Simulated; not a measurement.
```xyz
13

C    -1.7126    0.1420   -1.0860
O    -1.1847   -0.8194   -0.1867
C     0.0063   -0.5824    0.3608
O     0.3576   -1.5767    1.1741
C     0.7862    0.5000    0.1516
C     2.0683    0.6656    0.7944
O     2.7896    1.6256    0.6262
H    -2.6746   -0.2492   -1.4084
H    -1.0530    0.2654   -1.9478
H    -1.8504    1.1026   -0.5847
H    -0.3462   -2.2361    1.1647
H     0.4593    1.2830   -0.5166
H     2.3746   -0.1549    1.4731
```

Geometry: PBE0-D4/def2-TZVP.

The calculation used RKS PBE0-D4/def2-TZVPP.

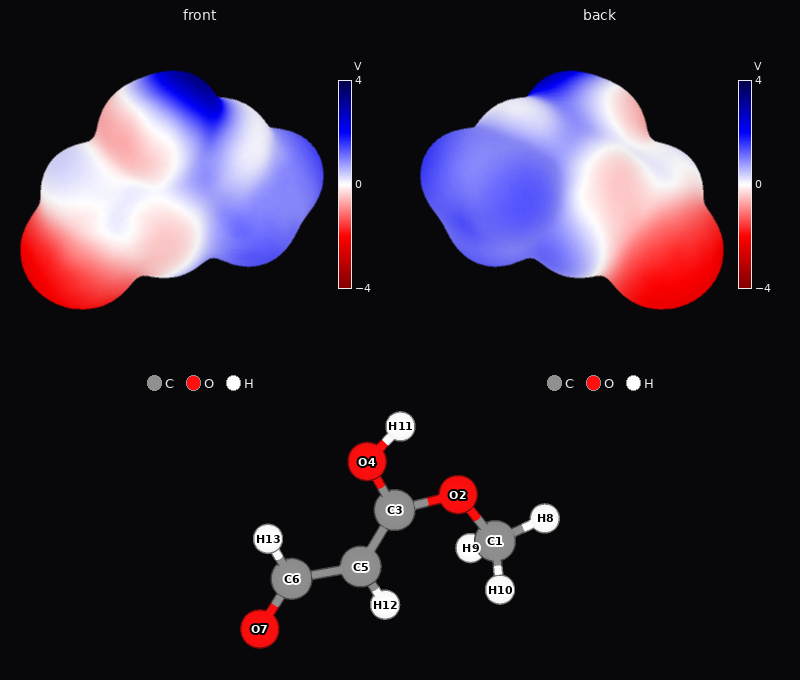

C₄H₆O₃ (SMILES COC(O)=CC=O). The electrostatic potential painted on the density surface at 0.002 e/bohr³, seen from the front and from behind; red is negative and blue positive. The bare structure is drawn below in the same view.

Describe the electrostatic potential map.

Answer. The most negative region (about −2.2 V) lies over O7, the most positive (about +3.2 V) over H11. O7 is a likely acceptor of a hydrogen bond.

Time and hardware: the PBE0-D4/def2-TZVPP single point behind this (13 atoms in its input) took 4.8 s on 4 threads of Arm Neoverse V2. The command was `dft run in.yaml --threads 4 --pin off --events-out ev --progress --plain --max-ram 11315MiB`. The host was shared with other jobs. The program was a development build.
